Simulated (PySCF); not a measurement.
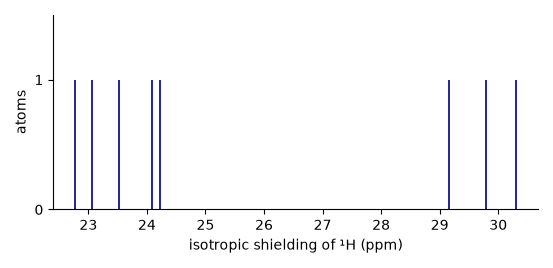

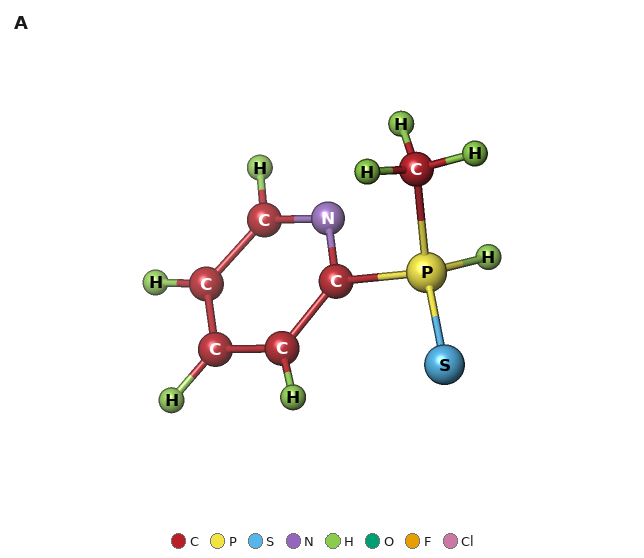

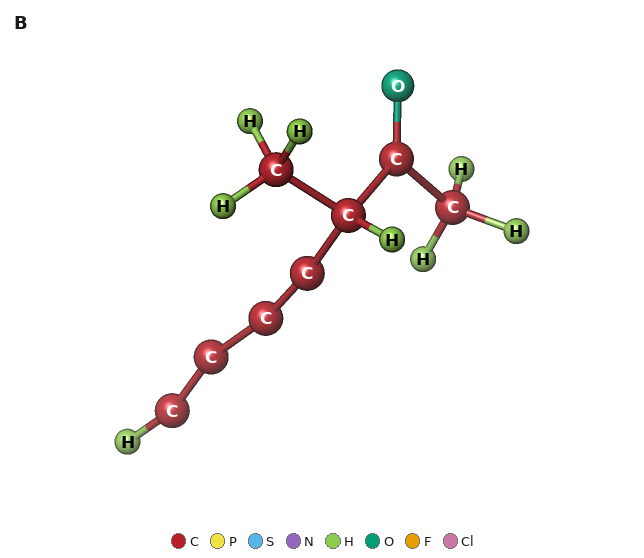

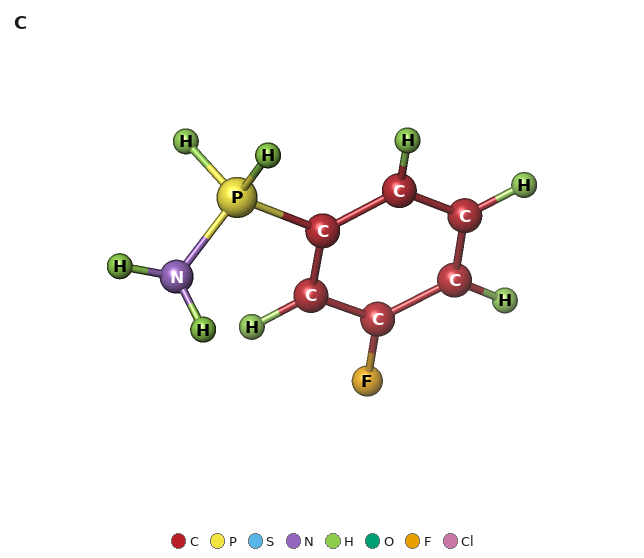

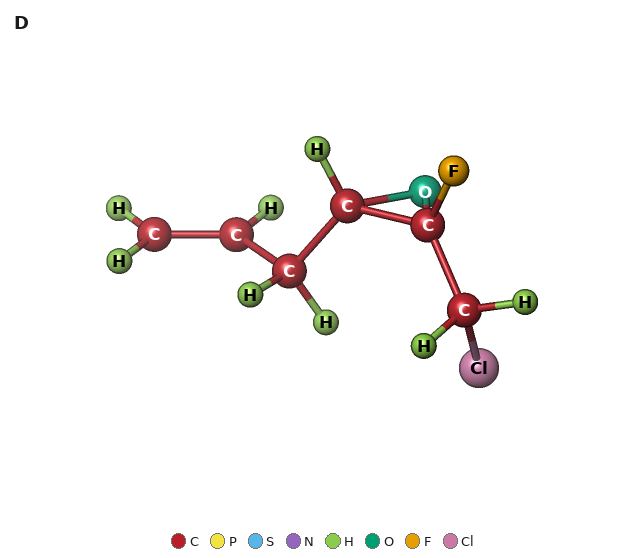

The sticks are computed shieldings of one of the molecules, for one fixed geometry (GFN2-xTB) with near-equal lines merged to their mean. Low shielding means a high chemical shift. Method: GIAO PBE0/pcSseg-1 NMR shielding, non-relativistic, gas phase (PySCF 2.14.0).

**Which molecule gives this pattern?**

A, `C[P@@H](=S)c1ccccn1`. Its 8 H atoms give lines at 22.78, 23.07, 23.53, 24.08, 24.22, 29.16, 29.80, 30.31 ppm.

The geometry is semi-empirical. Around P such bond lengths and angles can be off by a tenth of an ångström or more and by several degrees, and values that hang on the shape move with them.

Run times: 4 timed runs behind this (PBE0/pcSseg-1 NMR shielding; inputs of 17 atoms) needed 26 to 42 s of wall time each, on one thread of Arm Neoverse V1 or Arm Neoverse V2. The hosts were shared with other jobs, which can slow a run.
